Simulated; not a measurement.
# Run report: Nb3N, single-point calculation

System: Nb3N (Pm-3m, 4 atoms in the cell).
Method: DFT PBE, scalar-relativistic, plane waves, PAW, no spin polarisation.

The structure was made by swapping elements on the sites of another compound; it need not be a known phase. It belongs to a series of runs on one base structure; here: anti-ReO3 type (Pm-3m, No. 221). Figures and captions count atoms from 1; the log counts them from 0 in places.

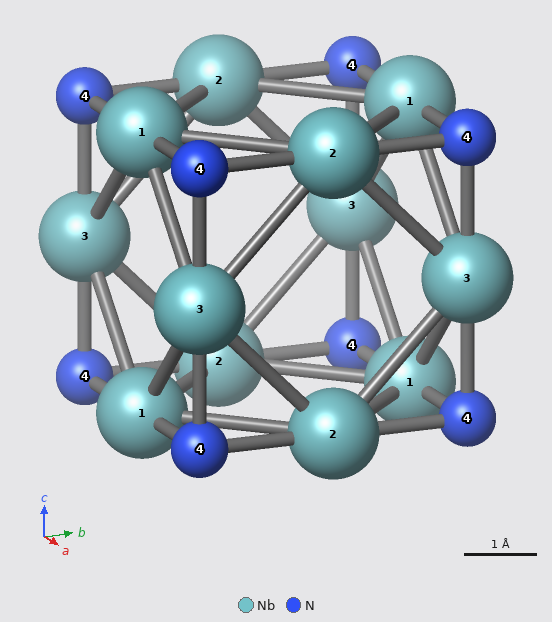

Fig. 1: The input geometry (ball-and-stick view of the cell of the calculation, seen slightly off an axis; atoms are numbered from 1 in the order of the input).

### Results in brief

| quantity | value |
| --- | --- |
| outcome | converged |
| space group (tolerance 0.01 Å) | Pm-3m (221) |
| electrons treated | 44 |
| free energy | −14039.9814 eV |
| Fermi energy | 14.847 eV |
| gap on the k-point mesh | none (metallic) |
| pressure | 14.34 GPa |
| largest force (length of the vector) | under 0.001 eV/Å |
| hardware | 1 thread of Intel Xeon (Granite Rapids), 192 GiB of memory available, shared host |
| wall time | 0.69 s |
| peak memory | 0.35 GiB |

### Notes

The cell is under a pressure of 14.3 GPa at this level, so it is not at its equilibrium volume.

### Input file
```yaml
crystal:
  lattice:
    - [4.1019805328, 0.0, 0.0]
    - [0.0, 4.1019805328, 0.0]
    - [0.0, 0.0, 4.1019805328]
  atoms:
    - { symbol: Nb, position: [0.5, 0.0, 0.0] }
    - { symbol: Nb, position: [0.0, 0.5, 0.0] }
    - { symbol: Nb, position: [0.0, 0.0, 0.5] }
    - { symbol: "N", position: [0.0, 0.0, 0.0] }
basis:
  ecutwfc: 420
kpoints:
  mp_grid: { grid: [4, 4, 4] }
hamiltonian:
  xc: pbe
scf:
  occupations: { method: gaussian, width: 0.1 }
  lower_state_search: "off"
output:
  forces: true
  stress: true
  eigenvalues: true
```

Run as:
```bash
dft run input.yaml --threads 1 --pin off --max-ram 2560MiB --backend cpu --events-out ev --progress --plain --runs-dir out
```

### Output
```
Engine: dft, x86_64-unknown-linux-gnu
Pseudopotentials: kind: paw
Pseudopotential: Nb, paw, valence charge 13, recommended cutoff 420 eV (normal), Nb.paw
Pseudopotential: N, paw, valence charge 5, recommended cutoff 420 eV (normal), N.paw
Functional definition: PBE
  parameter kappa = 0.804
  parameter beta = 0.06672455060314922
  exchange = pbe_x(kappa = kappa, mu = beta*pi^2/3)
  correlation = pbe_c(beta = beta)
Crystal: 4 atoms, lattice volume = 69.021 Å³
Basis set: ecut = 420 eV, 1357 PW (Γ), exchange–correlation on 60×60×60 points (8 copies of the dense FFT grid, shifted against one another)
Bands: 27, of which v1, the nominal top of the filled ones, is band 22 counted from 1 (21 counted from 0)
Symmetry: 48 space group operations
Space group: Pm-3m (ITA 221), of the structure as read, at distance tolerance 4.1e-5 Å
k-points: 10 of 64
Non-local potential: Nb, projectors of the file, l = 0: 3, l = 1: 2, l = 2: 2, l = 3: 1
Non-local potential: N, projectors of the file, l = 0: 2, l = 1: 2, l = 2: 1
PAW form: soft (Blöchl's): semilocal exchange-correlation on the pseudo side does not see the compensation charge
PAW one-centre angular grid: Nb, 590 points (default); XC on 64 Gauss nodes
PAW one-centre angular grid: N, 110 points (default); XC on 64 Gauss nodes
Initial density: superposition of atomic densities (neutral atoms: chi_scale 0, normalization atom), corrected by the library's trained network
Initial wavefunctions: pseudopotential atomic-orbital guess
Functional: x = pbe(κ = 0.804, μ = 0.2195149727645171), c = pbe(β = 0.06672455060314922)
SCF iter   1: F=—  HF=-14039.985860 eV  |F-HF|=—  |Δ(HF+E_count)|=         —  Δρ=5.97e-3  dr2=2.37e-2  ethr=1.77e-3  ⟨swp⟩=4.8  Hψ=1122  notcnv=0
preconditioner: auto → Resta (q_TF=auto, 2.531 Å⁻¹)  ε∞=12.7  [insulator: Δε(μ)=0.387 eV  Ē_g=5.853 eV  σ=0.100 eV  W_gap=0.61  n_scr=18 (ndim 8)  ℏωp=20.0 eV  f_vac=0.003  D(μ)=5.99/eV (n_scr^D=80)  ε∞_Penn≈12.7]
SCF iter   2: F=—  HF=-14039.982074 eV  |F-HF|=—  |Δ(HF+E_count)|=   3.79e-3  Δρ=2.90e-3  dr2=5.59e-3  ethr=5.39e-5  ⟨swp⟩=1.3  Hψ=359  notcnv=0
SCF iter   3: F=—  HF=-14039.981235 eV  |F-HF|=—  |Δ(HF+E_count)|=   8.39e-4  Δρ=5.20e-4  dr2=3.19e-4  ethr=1.27e-5  ⟨swp⟩=2.9  Hψ=506  notcnv=0
SCF iter   4: F=—  HF=-14039.981212 eV  |F-HF|=—  |Δ(HF+E_count)|=   2.26e-5  Δρ=1.69e-4  dr2=3.17e-5  ethr=7.24e-7  ⟨swp⟩=2.1  Hψ=368  notcnv=0
SCF iter   5: F=—  HF=-14039.981396 eV  |F-HF|=—  |Δ(HF+E_count)|=   1.84e-4  Δρ=5.08e-5  dr2=2.38e-6  ethr=7.21e-8  ⟨swp⟩=2.1  Hψ=359  notcnv=0
SCF iter   6: F=—  HF=-14039.981397 eV  |F-HF|=—  |Δ(HF+E_count)|=   9.26e-7  Δρ=1.17e-5  dr2=1.27e-7  ethr=5.41e-9  ⟨swp⟩=2.0  Hψ=302  notcnv=0
SCF iter   7: F=-14039.981397 eV  HF=-14039.981397 eV  |F-HF|=8.00e-10  |Δ(HF+E_count)|=   4.15e-8  Δρ=2.63e-6  dr2=4.00e-9  ethr=2.27e-10  ⟨swp⟩=6.0  Hψ=1009  notcnv=0
SCF 1 converged in 7 iterations: F = -14039.981397 eV  dr2 = 4.00e-9
  greatest PAW one-centre occupation: 0.998 electrons in one spin orbital (limit 2), on the Nb atom at site 2 (counted from 0), in its partial waves of l = 0
SCF converged after 7 iterations
Free energy (F): -14039.981397 eV
Harris-Foulkes:  -14039.981397 eV  (|F-HF|=8.00e-10)
Internal energy: -14039.950741 eV  (E = F + TS)
E sigma→0 (E₀):  -14039.966069 eV
Entropy (-TS):   -0.030656 eV (-7.664 meV/atom)
Fermi energy:    14.847265 eV
--- Per-component energies (eV) ---
  E_band       = -325.671614
  E_kinetic    = 1325.231099
  E_local      = -3169.512751  (includes V_loc(G=0)·N_el)
  E_nonlocal   = 406.462154
  E_hartree    = 1086.048021
  E_xc         = -587.919089
  E_vxc        = -716.988512  (∫ρ·V_xc dr)
  E_paw        = -9348.449103  (= ΣΔE_a)
  E_vpaw       = -342.959662  (= ΣTr[D̂ρ^β])
  E_aug_tail   = 0.000121  (compensation charges beyond the density's cutoff)
  E_ewald      = -3751.811193
  E_smearing   = -0.030656  (= −TS)
  E_closure    = -0.000000  (closes the sum)
  Σ components = -14039.981397   (vs F -14039.981397, Δ=0.00e0)
--- Forces (eV/Å), atoms counted from 1 ---
  atom   1  Nb     0.00000000    -0.00000000    -0.00000000
  atom   2  Nb     0.00000000    -0.00000000    -0.00000000
  atom   3  Nb     0.00000000    -0.00000000    -0.00000000
  atom   4  N     -0.00000000     0.00000000     0.00000000
  max |Σ_I F_I| component: 2.41e-29 eV/Å
--- Stress (GPa, compression-positive) ---
       14.343150      -0.000000       0.000000
        0.000000      14.343150       0.000000
        0.000000       0.000000      14.343150
  P = ⅓ Tr σ = 14.3432 GPa (143.432 kbar)
--- Band table (eV; the first three rows and the last of 10) ---
  k-point 0: bands = ["-40.2485", "-39.9526", "-39.9526", "-16.9146", "-16.9146", "-16.9146", "-16.0103", "-16.0103", "-16.0103", "-15.7760", "-15.7760", "-15.7760", "-2.7810", "10.0714", "11.1614", "11.1614", "11.1614", "11.5988", "11.5988", "11.5988", "12.3880", "12.3880", "16.7000", "16.7000", "16.7000", "17.5225", "17.5225"]
  k-point 1: bands = ["-40.2112", "-39.9904", "-39.9522", "-16.8394", "-16.8394", "-16.8085", "-16.0454", "-16.0454", "-16.0218", "-15.9641", "-15.8263", "-15.8263", "-2.2471", "9.2339", "10.4869", "10.4869", "10.7397", "11.7699", "12.4610", "12.6785", "12.6785", "13.0883", "16.2355", "16.4652", "16.4652", "17.1346", "17.5451"]
  k-point 2: bands = ["-40.1509", "-40.0513", "-39.9518", "-16.7461", "-16.7461", "-16.6215", "-16.2310", "-16.1111", "-16.1111", "-16.0332", "-15.8643", "-15.8643", "-1.6237", "7.6777", "10.2098", "10.2098", "11.7500", "11.9696", "12.4287", "13.4035", "13.4035", "14.2183", "15.7104", "15.7701", "16.7487", "16.7487", "16.9816"]
  k-point 9: bands = ["-40.0490", "-40.0490", "-40.0490", "-17.8380", "-16.5620", "-16.5620", "-16.5620", "-15.9088", "-15.9088", "-15.6696", "-15.6696", "-15.6696", "0.6761", "6.5418", "6.5418", "6.5418", "11.5000", "14.3750", "14.3750", "14.3750", "14.4268", "14.4268", "14.4268", "17.0554", "17.0554", "17.0554", "17.6205"]
```

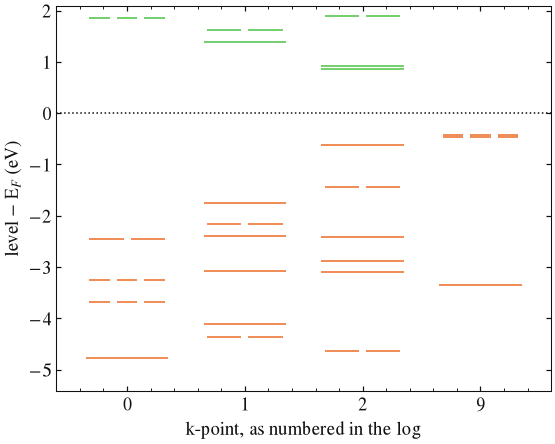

Fig. 2: Kohn–Sham levels near the Fermi level (dotted) at the few k-points that the log prints; levels within 0.02 eV of each other stand side by side. The system is metallic on the full mesh.
